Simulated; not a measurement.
**CH3BrOSi (SMILES BrC1O[SiH2]1): density, localisation and related maps**

Input file:

```
crystal:
  periodic: [false, false, false]
  atoms:
    - {symbol: Br, position_ang: [-0.945062, -1.738739, 1.400159]}
    - {symbol: C, position_ang: [0.349515, -0.653001, 0.459729]}
    - {symbol: O, position_ang: [0.255787, -0.717913, -0.964137]}
    - {symbol: Si, position_ang: [-0.151740, 0.825260, -0.448712]}
    - {symbol: H, position_ang: [1.334971, -0.882509, 0.851647]}
    - {symbol: H, position_ang: [-1.575593, 1.201083, -0.523553]}
    - {symbol: H, position_ang: [0.793422, 1.897919, -0.820733]}
basis:
  gaussian: {orbitals: def2-TZVPP}
hamiltonian: {xc: pbe0, dispersion: d4}
output: {orbitals: {seedname: orbitals}}
```

Command:

```sh
dft run in.yaml --threads 2 --pin off --events-out ev --progress --plain --max-ram 4352MiB
```

Geometry: PBE0-D4/def2-TZVP.

Level of theory: RKS PBE0-D4/def2-TZVPP.

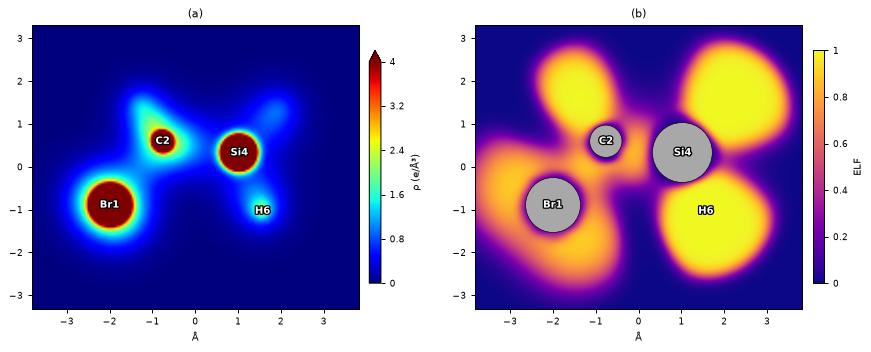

Figure 1. (a) total electron density; (b) electron localisation function on the plane of atoms C2, Si4 and H6. Grey discs cover the atomic cores in the ELF map.

Question: What do the fields say about this system?

Answer:
- The plane passes through Br, C, Si and H nuclei.
- C–Si (1.81 Å): ρ at the midpoint is about 0.93 e/Å³; the ELF peaks at about 0.80 between the atoms, as expected for a covalent bond.
- C–Br (1.93 Å): ρ is about 1.1 e/Å³ halfway; the ELF peaks at about 0.85 between the atoms; localised, covalent bonding.
- Si–H (1.47 Å): ρ at the midpoint is about 0.84 e/Å³; the ELF climbs to about 1 towards the hydrogen, as it does in any bond to H.
- The ELF also peaks beside Br1, away from the bonds: lone-pair regions.

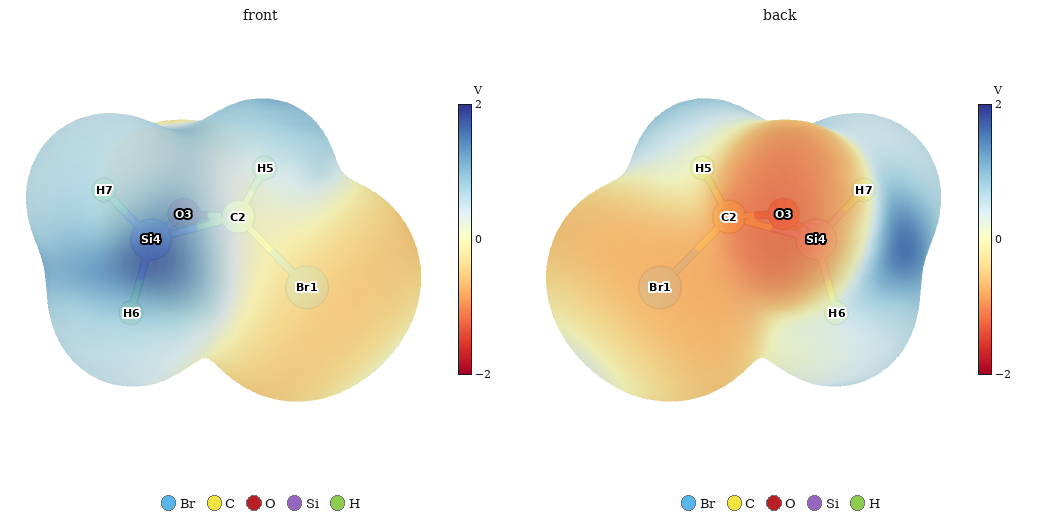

Figure 2. The molecular electrostatic potential painted on the density surface at 0.001 e/bohr³, seen from the front and from behind; red is negative and blue positive.

Question: Which sites attract a positive test charge, and which a negative one?

Answer: A positive charge is drawn to the negative regions and a negative charge to the positive ones. The most negative region (about −1.2 V) lies over O3, the most positive (about +1.6 V) over Si4. Br1 shows a σ-hole: about +0.2 V at the tip opposite its bond, against about −0.6 V on its flanks. O3 is a likely acceptor of a hydrogen bond.

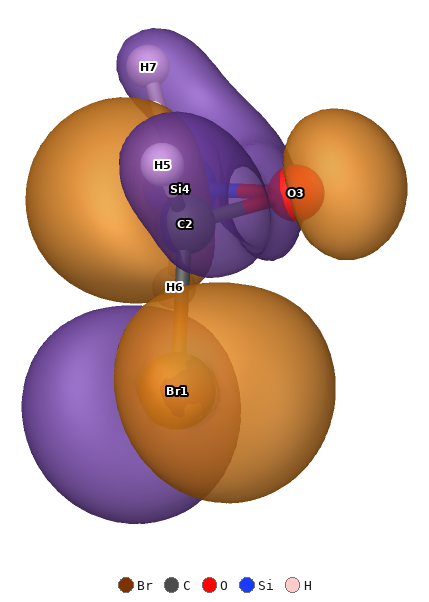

Figure 3. The HOMO at ±0.08 Å⁻³ᐟ² (orange and purple are the two phases), seen at an oblique angle.

Question: What is the character of this orbital?

Answer: It lies mainly on Br1 (about 50 %), C2 (about 15 %), Si4 (about 15 %) and O3 (about 10 %). Its energy is −7.39 eV.

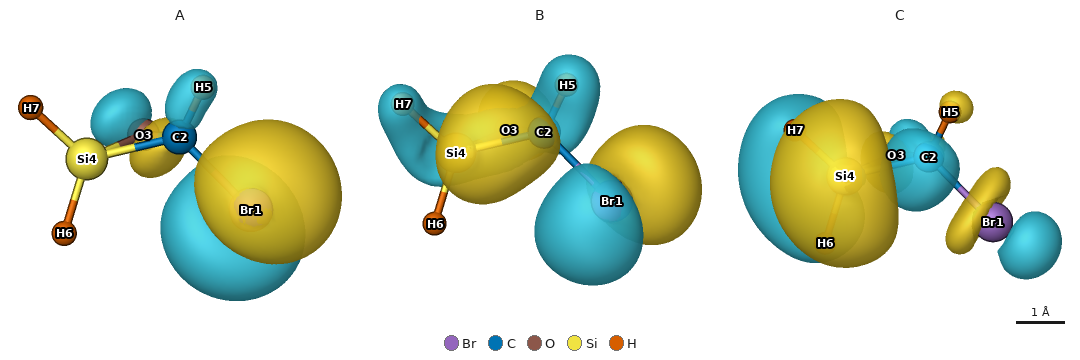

Figure 4. Three frontier orbitals at ±0.08 Å⁻³ᐟ² (yellow and cyan are the two phases), in no order.

Question: Which picture is the HOMO−1, the HOMO and the LUMO?

Answer: A is the HOMO−1 (−8.19 eV). By Hirshfeld shares it lies mainly on Br1 (about 90 %); largely a lone pair of Br1. B is the HOMO (−7.39 eV). By Hirshfeld shares it lies mainly on Br1 (about 50 %), C2 (about 15 %), Si4 (about 15 %) and O3 (about 10 %). C is the LUMO (−1.13 eV). Its weight (Hirshfeld) is mainly on Si4 (about 60 %), C2 (about 10 %), Br1 (about 10 %), O3 (about 5 %) and H7 (about 5 %).

Question: What is the HOMO–LUMO gap?

Answer: 6.26 eV between the orbital energies.

Cost: the PBE0-D4/def2-TZVPP single point behind this (7 atoms in its input) took 2.9 s (wall time) on 2 threads of Arm Neoverse V2. The host was shared with other jobs. The program was a development build.
